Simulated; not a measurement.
## Localised basis functions on (110) antiphase boundary in TiNi (600 atoms)

Wanted: errors and times of a linear-scaling basis for (110) antiphase boundary in TiNi (600 atoms). A setting counts as converged where the r.m.s. difference of forces stays under 1 % of the r.m.s. force.

Main program and level: unnamed code; Kohn-Sham DFT, PBE, PAW (set soft_2), plane waves.

### Step 1. The structure

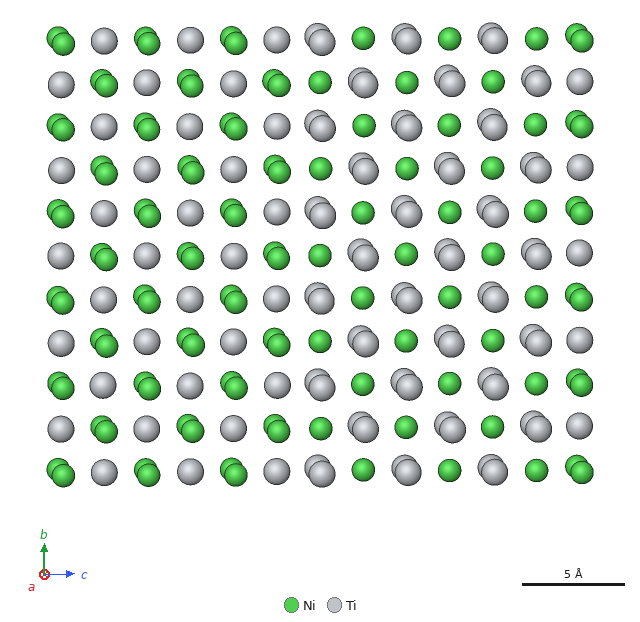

The cell as given, in part (nickel green, titanium light grey). Drawn is a slice 4 Å thick, seen along the normal of the bc plane.

The cell holds 600 atoms: 300 Ni and 300 Ti. Its edges and angles: a = 15.075 Å, b = 21.319 Å, c = 25.583 Å, α = 90.0°, β = 90.0°, γ = 90.0°. It derives from TiNi (CsCl-type). CsCl-type TiNi (a = 3.015 Å); two domains of 3 periods along [110], Ni and Ti exchanged in the upper one; 5 x 5 in-plane cells; not relaxed, displaced by a Gaussian of 0.02 Å. Regions: domain 1, 300 atoms (150 Ni and 150 Ti); domain 2, 300 atoms (150 Ti and 150 Ni).

Before any run, some limits are plain. The host structure and its lattice constant were typed by rule, without a check against the phase diagram. Sampling is at Γ alone, for a cell whose shortest periodic width is 15 Å.

### Step 2. Plane-wave single point

This run is the reference for what follows, at a cutoff of 420 eV.

The input, input.yaml:

```yaml
crystal:
  lattice:
    - [15.075, 0.0, 0.0]
    - [0.0, 21.31927, 0.0]
    - [0.0, 0.0, 25.58312]
  atoms:
    - { symbol: Ni, position: [0.9999, 0.99994, 0.99911], spin: 0.7 }
    - { symbol: Ti, position: [0.10014, 0.00189, 0.08486] }
    - { symbol: Ni, position: [0.20044, 0.99925, 0.00065], spin: 0.7 }
    - { symbol: Ti, position: [0.29935, 0.99968, 0.08434] }
    - { symbol: Ni, position: [0.40087, 0.99923, 0.00096], spin: 0.7 }
    - { symbol: Ti, position: [0.49831, 0.99948, 0.08384] }
    - { symbol: Ni, position: [0.60118, 0.00083, 0.99932], spin: 0.7 }
    - { symbol: Ti, position: [0.69991, 0.00128, 0.08373] }
    - { symbol: Ni, position: [0.79945, 0.99909, 0.00127], spin: 0.7 }
    - { symbol: Ti, position: [0.90143, 0.99943, 0.08413] }
    - { symbol: Ni, position: [0.00075, 0.19992, 0.9998], spin: 0.7 }
    - { symbol: Ti, position: [0.10006, 0.1986, 0.0834] }
    - { symbol: Ni, position: [0.19921, 0.20066, 0.99983], spin: 0.7 }
    - { symbol: Ti, position: [0.29968, 0.20005, 0.08385] }
    - { symbol: Ni, position: [0.4012, 0.20154, 4.0e-05], spin: 0.7 }
    - { symbol: Ti, position: [0.49803, 0.20198, 0.08127] }
    - { symbol: Ni, position: [0.59808, 0.20077, 0.00059], spin: 0.7 }
    - { symbol: Ti, position: [0.69837, 0.20073, 0.08381] }
    - { symbol: Ni, position: [0.8029, 0.19926, 0.99837], spin: 0.7 }
    - { symbol: Ti, position: [0.9012, 0.19974, 0.08316] }
    - { symbol: Ni, position: [0.00131, 0.10006, 0.08304], spin: 0.7 }
    - { symbol: Ti, position: [0.10117, 0.09956, 0.1664] }
    - { symbol: Ni, position: [0.19917, 0.10055, 0.08417], spin: 0.7 }
    - { symbol: Ti, position: [0.29998, 0.10094, 0.16586] }
    - { symbol: Ni, position: [0.39885, 0.10043, 0.0834], spin: 0.7 }
    - { symbol: Ti, position: [0.4999, 0.09999, 0.16575] }
    - { symbol: Ni, position: [0.6009, 0.09888, 0.0837], spin: 0.7 }
    - { symbol: Ti, position: [0.69943, 0.1004, 0.16586] }
    - { symbol: Ni, position: [0.80001, 0.09942, 0.08172], spin: 0.7 }
    - { symbol: Ti, position: [0.89953, 0.10088, 0.16702] }
    - { symbol: Ni, position: [1.0e-05, 0.00034, 0.16701], spin: 0.7 }
    - { symbol: Ti, position: [0.10044, 0.00107, 0.24975] }
    [... 562 atom lines left out ...]
    - { symbol: Ti, position: [0.40135, 0.90129, 0.91593] }
    - { symbol: Ni, position: [0.50024, 0.90053, 0.50006], spin: 0.7 }
    - { symbol: Ti, position: [0.59795, 0.90034, 0.91788] }
    - { symbol: Ni, position: [0.70007, 0.90087, 0.49932], spin: 0.7 }
    - { symbol: Ti, position: [0.80072, 0.89917, 0.91763] }
    - { symbol: Ni, position: [0.89872, 0.90014, 0.49995], spin: 0.7 }
magnetization:
  spin_polarized: true
kpoints:
  mp_grid: { grid: [1, 1, 1] }
hamiltonian:
  xc: pbe
scf:
  occupations: { method: fermi_dirac, width: 0.1 }
  lower_state_search: "off"
output:
  forces: true
  stress: true
  populations: true
  dos:
    method: { smearing: { sigma: 0.1 } }
    de: 0.1
    projected: { site_lists: { Ni: [Ni], Ti: [Ti] } }
  eigenvalues: true
  write_density: true
  write_potential: true
  volumetric_format: npy
  elf: true
```

Launch:

```bash
$ dft run input.yaml --threads 32 --pin off --max-ram 143360MiB --backend cuda --events-out ev --progress --plain --runs-dir out
```

Numbers of over 12 decimals in the logs are rounded to 6 here.

Log:

```text
Engine: dft, aarch64-unknown-linux-gnu
Pseudopotentials: kind: paw
Pseudopotential: Ni, paw, valence charge 18, recommended cutoff 420 eV (normal), Ni.paw
Pseudopotential: Ti, paw, valence charge 12, recommended cutoff 420 eV (normal), Ti.paw
[...]
Crystal: 600 atoms, lattice volume = 8222.108 Å³
Basis set: ecut = 420 eV, 160653 PW (Γ), exchange–correlation on 216×288×360 points (8 copies of the dense FFT grid, shifted against one another)
Bands: 5526, of which v1, the nominal top of the filled ones, is band 4500 counted from 1 (4499 counted from 0)
Symmetry: 1 space group operations
Space group: P1 (ITA 1), of the structure as read, at distance tolerance 2.0e-4 Å
Magnetic group: BNS 1.1 (UNI 1), of the structure as read, at distance tolerance 2.0e-4 Å
k-points: 1
[... 5 lines on functional and potentials left out ...]
Initial density: superposition of atomic densities (chi_scale 0.1, normalization cell)
Starting moments: Σ|m| = 210 μB on 300 of 600 sites
Initial wavefunctions: pseudopotential atomic-orbital guess
[...]
Functional: x = pbe(κ = 0.804, μ = 0.219515), c = pbe(β = 0.066725)
SCF iter   1: F=—  HF=-2502317.588119 eV  |F-HF|=—  |Δ(HF+E_count)|=         —  Δρ=1.23e-1 (↑5.20e-2 ↓1.23e-1)  dr2=2.73e3  dr2_m=1.64e2  M=39.376 μB ∫|m|=49.014 μB  β_m=0.30  ethr=3.10e-3  ⟨swp⟩=6.0  Hψ=31781  notcnv=0
preconditioner: auto → Kerker (q_TF=auto, 2.770 Å⁻¹)  [metal: Δε(μ)=0.004 eV  Ē_g=4.902 eV  σ=0.100 eV  W_gap=0.01  n_scr=2960 (ndim 8)  ℏωp=26.5 eV  f_vac=0.000  D(μ)=446.70/eV (n_scr^D=4274)]
spin=Collinear: Kerker preconditioning applied to the charge; magnetization (m = ρ↑ − ρ↓) channel mixes plain (no charge-response kernel on spin).
SCF iter   2: F=—  HF=-2502123.772352 eV  |F-HF|=—  |Δ(HF+E_count)|=    1.94e2  Δρ=7.90e-2 (↑7.90e-2 ↓4.90e-2)  dr2=8.09e2  dr2_m=2.09e1  M=96.372 μB ∫|m|=101.708 μB  β_m=0.30  ethr=3.10e-3  ⟨swp⟩=3.5  Hψ=28677  notcnv=0  defer=155
[...]
SCF iter  10: F=—  HF=-2502016.942018 eV  |F-HF|=—  |Δ(HF+E_count)|=   3.15e-1  Δρ=7.28e-3 (↑7.28e-3 ↓6.01e-3)  dr2=4.02e-1  dr2_m=3.27e0  M=31.495 μB ∫|m|=33.769 μB  β_m=0.30  ethr=1.08e-6  ⟨swp⟩=2.0  Hψ=19440  notcnv=0
Mixer restart at iter 10: flushing history
spin-set hold released at iteration 10 (site moments contracting): the magnetisation degrees of freedom join the quasi-Newton model from the next iteration; the mixer history was flushed
SCF iter  11: F=—  HF=-2502017.223271 eV  |F-HF|=—  |Δ(HF+E_count)|=   2.81e-1  Δρ=6.79e-3 (↑5.12e-3 ↓6.79e-3)  dr2=7.08e-1  dr2_m=2.54e0  M=28.088 μB ∫|m|=30.099 μB  β_m=0.65  ethr=1.08e-6  ⟨swp⟩=2.5  Hψ=20373  notcnv=0
SCF iter  12: F=—  HF=-2502018.024012 eV  |F-HF|=—  |Δ(HF+E_count)|=   8.01e-1  Δρ=8.92e-3 (↑8.92e-3 ↓6.65e-3)  dr2=1.40e1  dr2_m=1.20e0  M=23.017 μB ∫|m|=24.471 μB  β_m=0.32  ethr=1.08e-6  ⟨swp⟩=2.0  Hψ=22104  notcnv=0  recentre
SCF iter  13: F=—  HF=-2502017.904912 eV  |F-HF|=—  |Δ(HF+E_count)|=   1.19e-1  Δρ=7.83e-3 (↑7.83e-3 ↓4.49e-3)  dr2=9.50e0  dr2_m=7.94e-1  M=19.932 μB ∫|m|=21.055 μB  β_m=0.32  ethr=1.08e-6  ⟨swp⟩=2.0  Hψ=22104  notcnv=0
SCF iter  14: F=—  HF=-2502017.728843 eV  |F-HF|=—  |Δ(HF+E_count)|=   1.76e-1  Δρ=1.52e-3 (↑8.67e-4 ↓1.52e-3)  dr2=2.55e-1  dr2_m=6.48e-2  M=10.662 μB ∫|m|=11.209 μB  β_m=0.35  ethr=1.08e-6  ⟨swp⟩=2.0  Hψ=20976  notcnv=0
SCF iter  15: F=—  HF=-2502017.806689 eV  |F-HF|=—  |Δ(HF+E_count)|=   7.78e-2  Δρ=6.38e-4 (↑6.38e-4 ↓6.00e-4)  dr2=9.43e-2  dr2_m=9.97e-3  M=7.511 μB ∫|m|=7.958 μB  β_m=0.43  ethr=1.08e-6  ⟨swp⟩=2.0  Hψ=16932  notcnv=0
[...]
SCF 1 converged in 49 iterations: F = -2502017.768351 eV  dr2 = 7.22e-8
[...]
SCF converged after 49 iterations
[...]
Free energy (F): -2502017.768351 eV
Harris-Foulkes:  -2502017.768351 eV  (|F-HF|=6.29e-8)
Internal energy: -2501990.265327 eV  (E = F + TS)
E sigma→0 (E₀):  -2502004.016839 eV
Entropy (-TS):   -27.503025 eV (-45.838 meV/atom)
Fermi energy:    15.893360 eV
--- Per-component energies (eV) ---
  E_band       = -138037.943890
  E_kinetic    = 166669.134363
  E_local      = -1391450.221510  (includes V_loc(G=0)·N_el)
  E_nonlocal   = 192437.767650
  E_hartree    = 586200.883747
  E_xc         = -54872.210164
  E_vxc        = -69639.586859  (∫ρ·V_xc dr)
  E_paw        = -802930.757897  (= ΣΔE_a)
  E_vpaw       = -208456.967344  (= ΣTr[D̂ρ^β])
  E_aug_tail   = 0.192496  (compensation charges beyond the density's cutoff)
  E_ewald      = -1198045.054011
  E_smearing   = -27.503025  (= −TS)
  E_closure    = 0.000000  (closes the sum)
  Σ components = -2502017.768351   (vs F -2502017.768351, Δ=0.00e0)
--- Forces (eV/Å), atoms counted from 1 ---
[... 600 lines of forces left out ...]
  max |Σ_I F_I| component: 4.83e-6 eV/Å
--- Stress (GPa, compression-positive) ---
        1.372460      -0.000280       0.005244
       -0.000280      -2.425527      -0.003312
        0.005244      -0.003312       0.287474
  P = ⅓ Tr σ = -0.2552 GPa (-2.552 kbar)
--- Band table (eV) ---
[... left out ...]
--- Löwdin populations: 600 sites ---
  site symbol       q [e]    m [muB]
[... 600 lines, one an atom, left out ...]
  spilling = 0.012065 (of n_electrons = 9000.000000)
```

Elapsed: 2.6 min, on 1 × NVIDIA GB200 with 32 threads of Arm Neoverse V2, shared host; peak memory 10 GiB.

That memory is the host's. Forces of this run were stored rounded, and per-atom blocks of the log weren't kept.

The program notes that starting moments were not kept.

Read from the output:

```
free energy                             : -2502017.7684 eV
free energy per atom                    : -4170.0296 eV/atom
SCF cycles                              : 49
pressure                                : -0.2552 GPa
r.m.s. force component                  : 0.2229 eV/Å
longest force                           : 1.202 eV/Å
Fermi energy                            : 15.89 eV
levels partly filled by over 2 per cent : 688
spilling of the projection              : 0.01206
```

The r.m.s. force component of 0.22 eV/Å sets the scale for the differences below.

### Step 3. Support functions medium

With localised support functions most steps grow linearly with size, though the diagonalisation grows faster unless the density matrix is cut; this run measures error and cost at this size. The level medium gives here a grid of 72×96×120 points and a radius of 3.69 Å.

This step: Kohn-Sham DFT, PBE, PAW (set soft_2), localised support functions (medium).

input.yaml, the sections that differ from step 2:

```yaml
scf:
  occupations: { method: fermi_dirac, width: 0.1 }
  eigensolver: { kind: { support_functions: { accuracy: medium } } }
  max_iter: 150
  lower_state_search: "off"
output:
  forces: true
# crystal, magnetization, kpoints, hamiltonian: as in step 2
```

Log:

```text
Warning: scf.eigensolver.kind.support_functions: disabling space-group detection — the functions' gradient is summed over unrotated k-points, so no spatial operation reduces the k-mesh or symmetrises the density; time reversal is kept, so that k and −k are solved as one point where they differ and the mesh holds both, and exact exchange and, on two spinor components, a DFT+U term hold to it where the run has them: [...]
settings of this run that can trade accuracy for cost: scf.eigensolver.kind.support_functions [...]
no check for spin states of lower energy is made in this run (scf.lower_state_search: off)
[...]
Crystal: 600 atoms, lattice volume = 8222.108 Å³
Basis set: ecut = 420 eV, 160653 PW (Γ), exchange–correlation on 216×288×360 points (8 copies of the dense FFT grid, shifted against one another)
Bands: 5526, of which v1, the nominal top of the filled ones, is band 4500 counted from 1 (4499 counted from 0)
Symmetry: 1 space group operations
k-points: 1
[...]
Starting moments: Σ|m| = 210 μB on 300 of 600 sites
Other spin states: not tried
[...]
Eigensolver: Support functions (medium, 72×96×120 points, laid for a spacing of at most 0.228497 Å, radius 3.692391 Å, 1 species' potentials softened for the grid, 2 wholly corrected for its errors in the mean over positions, 2 with the egg-box correction, energy correction by stochastic trace)
[...]
SCF iter   1: F=—  HF=-2502165.046993 eV  |F-HF|=—  |Δ(HF+E_count)|=         —  Δρ=1.28e-1 (↑5.13e-2 ↓1.28e-1)  dr2=2.81e3  dr2_m=1.69e2  M=38.529 μB ∫|m|=47.188 μB  β_m=0.30  ethr=1.00e-1
[...]
SCF iter   3: F=—  HF=-2502129.226451 eV  |F-HF|=—  |Δ(HF+E_count)|=    1.34e1  Δρ=9.72e-2 (↑4.27e-2 ↓9.72e-2)  dr2=1.48e3  dr2_m=6.96e1  M=35.843 μB ∫|m|=42.377 μB  β_m=0.30  ethr=1.19e-2  κ⁻¹=1.0e0(r=1)
[...]
SCF iter   9: F=—  HF=-2502017.295972 eV  |F-HF|=—  |Δ(HF+E_count)|=   4.29e-1  Δρ=7.88e-3 (↑7.88e-3 ↓6.18e-3)  dr2=9.36e-1  dr2_m=3.59e0  M=31.290 μB ∫|m|=33.966 μB  β_m=0.77  ethr=1.21e-5
[...]
SCF 1 converged in 41 iterations: F = -2502018.783680 eV  dr2 = 5.31e-7
[...]
SCF converged after 41 iterations
[...]
Free energy (F): -2502018.783680 eV
[...]
Internal energy: -2501991.290165 eV  (E = F + TS)
E sigma→0 (E₀):  -2502005.036922 eV
Entropy (-TS):   -27.493514 eV (-45.823 meV/atom)
Fermi energy:    15.892140 eV
[...]
Σ components = -2502018.783680   (vs F -2502018.783680, Δ=0.00e0)
--- Forces (eV/Å), atoms counted from 1 ---
[... 600 lines of forces left out ...]
  max |Σ_I F_I| component: 1.50e-2 eV/Å
--- Band table (eV) ---
[... left out ...]
  guard bands above this table: 614 of the run's 5526 bands (output.publish_guard_bands: true publishes all)
```

Run time: 2.6 min. Hardware: 1 × NVIDIA GB200 with 32 threads; peak memory 3 GiB; 3.5 min of CPU time.

That memory is the host's.

The program notes that the band table was not solved further than the SCF left it, the stability of the SCF solution was not settled and it switched symmetry off.

Keys that differ from the reference: support_functions.accuracy = "medium" and scf.max_iter = 150.

Forces differ from the reference by 0.67 meV/Å r.m.s., 0.30 % of their size, within a tolerance of 1 %; the energy by -1.7 meV/atom.

### Step 4. Support functions low

The level low is asked for. Here it resolves to the same grid and radius as in the run with support functions medium, so the basis is not new.

This step: Kohn-Sham DFT, PBE, PAW (set soft_2), localised support functions (low).

input.yaml, the sections that differ from step 3:

```yaml
scf:
  occupations: { method: fermi_dirac, width: 0.1 }
  eigensolver: { kind: { support_functions: { accuracy: low } } }
  max_iter: 150
  lower_state_search: "off"
# crystal, magnetization, kpoints, hamiltonian, output: as in step 3
```

Log:

```text
[...]
no check for spin states of lower energy is made in this run (scf.lower_state_search: off)
[...]
Crystal: 600 atoms, lattice volume = 8222.108 Å³
Basis set: ecut = 420 eV, 160653 PW (Γ), exchange–correlation on 216×288×360 points (8 copies of the dense FFT grid, shifted against one another)
Bands: 5526, of which v1, the nominal top of the filled ones, is band 4500 counted from 1 (4499 counted from 0)
Symmetry: 1 space group operations
k-points: 1
[...]
Starting moments: Σ|m| = 210 μB on 300 of 600 sites
Other spin states: not tried
[...]
Eigensolver: Support functions (low, 72×96×120 points, laid for a spacing of at most 0.228497 Å, radius 3.692391 Å, 1 species' potentials softened for the grid, 2 wholly corrected for its errors in the mean over positions, 2 with the egg-box correction, energy correction by stochastic trace)
[...]
SCF iter   1: F=—  HF=-2502165.046993 eV  |F-HF|=—  |Δ(HF+E_count)|=         —  Δρ=1.28e-1 (↑5.13e-2 ↓1.28e-1)  dr2=2.81e3  dr2_m=1.69e2  M=38.529 μB ∫|m|=47.188 μB  β_m=0.30  ethr=1.00e-1
[...]
SCF iter   3: F=—  HF=-2502129.226451 eV  |F-HF|=—  |Δ(HF+E_count)|=    1.34e1  Δρ=9.72e-2 (↑4.27e-2 ↓9.72e-2)  dr2=1.48e3  dr2_m=6.96e1  M=35.843 μB ∫|m|=42.377 μB  β_m=0.30  ethr=1.19e-2  κ⁻¹=1.0e0(r=1)
[...]
SCF iter   9: F=—  HF=-2502017.295972 eV  |F-HF|=—  |Δ(HF+E_count)|=   4.29e-1  Δρ=7.88e-3 (↑7.88e-3 ↓6.18e-3)  dr2=9.36e-1  dr2_m=3.59e0  M=31.290 μB ∫|m|=33.966 μB  β_m=0.77  ethr=1.21e-5
[...]
SCF 1 converged in 31 iterations: F = -2502018.781740 eV  dr2 = 3.88e-7
[...]
SCF converged after 31 iterations
[...]
Free energy (F): -2502018.781740 eV
[...]
Internal energy: -2501991.290275 eV  (E = F + TS)
E sigma→0 (E₀):  -2502005.036008 eV
Entropy (-TS):   -27.491465 eV (-45.819 meV/atom)
Fermi energy:    15.892174 eV
[...]
Σ components = -2502018.781740   (vs F -2502018.781740, Δ=0.00e0)
--- Forces (eV/Å), atoms counted from 1 ---
[... 600 lines of forces left out ...]
  max |Σ_I F_I| component: 2.09e-2 eV/Å
--- Band table (eV) ---
[... left out ...]
[...]
```

Run time: 1.8 min. Hardware: 1 × NVIDIA GB200 with 32 threads; peak memory 2.9 GiB.

That memory is the host's.

Keys that differ from the reference: support_functions.accuracy = "low" and scf.max_iter = 150.

Forces differ from the reference by 0.70 meV/Å r.m.s., 0.31 % of their size, within a tolerance of 1 %; the energy by -1.7 meV/atom.

### Step 5. Support functions high

The cell is solved in localised support functions. The level high gives here a grid of 90×120×144 points and a radius of 4.42 Å.

This step: Kohn-Sham DFT, PBE, PAW (set soft_2), localised support functions (high).

input.yaml, the sections that differ from step 4:

```yaml
scf:
  occupations: { method: fermi_dirac, width: 0.1 }
  eigensolver: { kind: { support_functions: { accuracy: high } } }
  max_iter: 150
  lower_state_search: "off"
# crystal, magnetization, kpoints, hamiltonian, output: as in step 4
```

Log:

```text
[...]
no check for spin states of lower energy is made in this run (scf.lower_state_search: off)
[...]
Crystal: 600 atoms, lattice volume = 8222.108 Å³
Basis set: ecut = 420 eV, 160653 PW (Γ), exchange–correlation on 240×300×360 points (8 copies of the dense FFT grid, shifted against one another)
Bands: 5526, of which v1, the nominal top of the filled ones, is band 4500 counted from 1 (4499 counted from 0)
Symmetry: 1 space group operations
k-points: 1
[...]
Starting moments: Σ|m| = 210 μB on 300 of 600 sites
Other spin states: not tried
[...]
Eigensolver: Support functions (high, 90×120×144 points, laid for a spacing of at most 0.181454 Å, radius 4.419116 Å, 0 species' potentials softened for the grid, 2 wholly corrected for its errors in the mean over positions, 2 with the egg-box correction, energy correction by stochastic trace)
[...]
SCF iter   1: F=—  HF=-2502178.213056 eV  |F-HF|=—  |Δ(HF+E_count)|=         —  Δρ=1.28e-1 (↑5.16e-2 ↓1.28e-1)  dr2=2.82e3  dr2_m=1.69e2  M=38.498 μB ∫|m|=47.139 μB  β_m=0.30  ethr=1.00e-1
[...]
SCF iter   3: F=—  HF=-2502138.432521 eV  |F-HF|=—  |Δ(HF+E_count)|=    1.26e1  Δρ=9.86e-2 (↑4.36e-2 ↓9.86e-2)  dr2=1.54e3  dr2_m=7.06e1  M=35.481 μB ∫|m|=41.910 μB  β_m=0.30  ethr=1.21e-2  κ⁻¹=1.0e0(r=1)
[...]
SCF iter   9: F=—  HF=-2502018.034819 eV  |F-HF|=—  |Δ(HF+E_count)|=   3.84e-1  Δρ=7.72e-3 (↑7.72e-3 ↓6.42e-3)  dr2=8.38e-1  dr2_m=3.62e0  M=31.292 μB ∫|m|=33.888 μB  β_m=0.77  ethr=1.00e-5
[...]
SCF 1 converged in 39 iterations: F = -2502019.011654 eV  dr2 = 9.42e-9
[...]
SCF converged after 39 iterations
[...]
Free energy (F): -2502019.011654 eV
[...]
Internal energy: -2501991.508274 eV  (E = F + TS)
E sigma→0 (E₀):  -2502005.259964 eV
Entropy (-TS):   -27.503380 eV (-45.839 meV/atom)
Fermi energy:    15.891866 eV
[...]
Σ components = -2502019.011654   (vs F -2502019.011654, Δ=0.00e0)
--- Forces (eV/Å), atoms counted from 1 ---
[... 600 lines of forces left out ...]
  max |Σ_I F_I| component: 4.75e-3 eV/Å
--- Band table (eV) ---
[... left out ...]
[...]
```

It took 3.9 min on 1 × NVIDIA GB200 with 32 threads; peak memory 3.5 GiB.

That memory is the host's.

The program notes that the correction for the support functions is uncertain.

Keys that differ from the reference: support_functions.accuracy = "high" and scf.max_iter = 150.

Forces differ from the reference by 0.28 meV/Å r.m.s., 0.13 % of their size, well within a tolerance of 1 %; the energy by -2.1 meV/atom. It took 3.9 min and 39 cycles; the reference's time can't be set against it, since the two runs asked for unlike analyses.

(Continued in part 2 of 3.)

[Logs are printed without paths, hosts, clocks, repeated set-up lines and the standing remarks that a program may print on its own settings, such as how far it seeks lower states.]

[Hosts, paths, dates, database ids (printed as entryN), source tags and the programs' standing remarks are cut or masked in the printed files.]
